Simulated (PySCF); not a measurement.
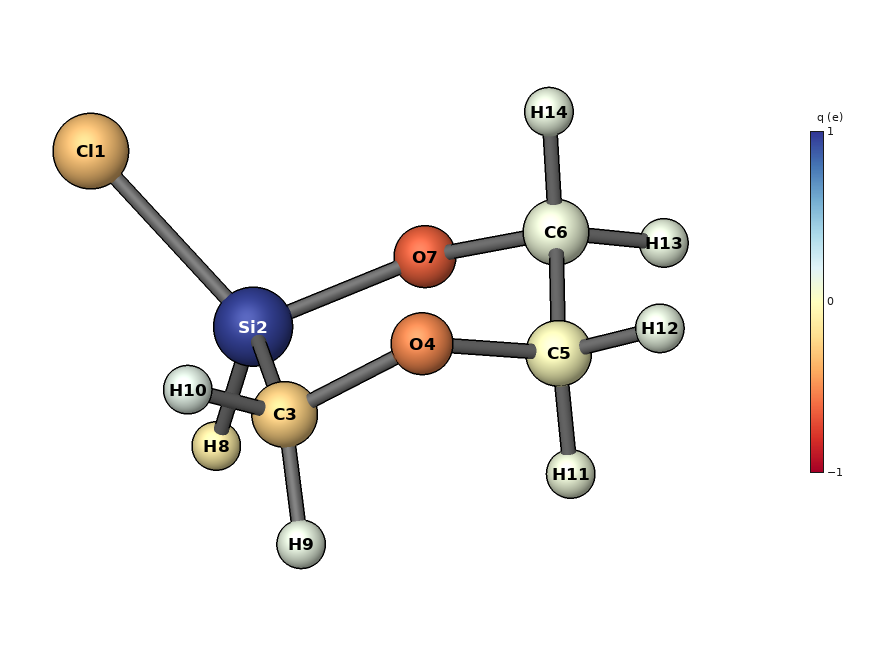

Atoms are coloured by their Mulliken charges. The computed structure is the end point of a GFN2-xTB optimisation. No frequency run is at hand to confirm it as a minimum. Method: PBE0/pcSseg-1, gas phase (PySCF 2.14.0).

Q: Which atom carries the highest charge (most positive or least negative)?

A: Si2 (0.96 e).

Q: And the lowest?

A: O7 (−0.63 e).

List the Mulliken charges.

```json
{"atom": "Cl1", "value (e)": "−0.31"}
{"atom": "Si2", "value (e)": "0.96"}
{"atom": "C3", "value (e)": "−0.26"}
{"atom": "O4", "value (e)": "−0.51"}
{"atom": "C5", "value (e)": "0.00"}
{"atom": "C6", "value (e)": "0.10"}
{"atom": "O7", "value (e)": "−0.63"}
{"atom": "H8", "value (e)": "−0.10"}
{"atom": "H9", "value (e)": "0.13"}
{"atom": "H10", "value (e)": "0.15"}
{"atom": "H11", "value (e)": "0.10"}
{"atom": "H12", "value (e)": "0.13"}
{"atom": "H13", "value (e)": "0.12"}
{"atom": "H14", "value (e)": "0.12"}
```

Mulliken values depend strongly on the basis set and can even reverse the polarity of a bond. The geometry is semi-empirical. Around Si such bond lengths and angles can be off by a tenth of an ångström or more and by several degrees, and values that hang on the shape move with them.

Time and hardware: the PBE0/pcSseg-1 NMR shielding run behind this (14 atoms in its input) took 17 s of wall time on one thread of Intel Xeon 6975P-C, with a peak memory of 0.75 GiB. The host was shared with other jobs, which can slow a run.
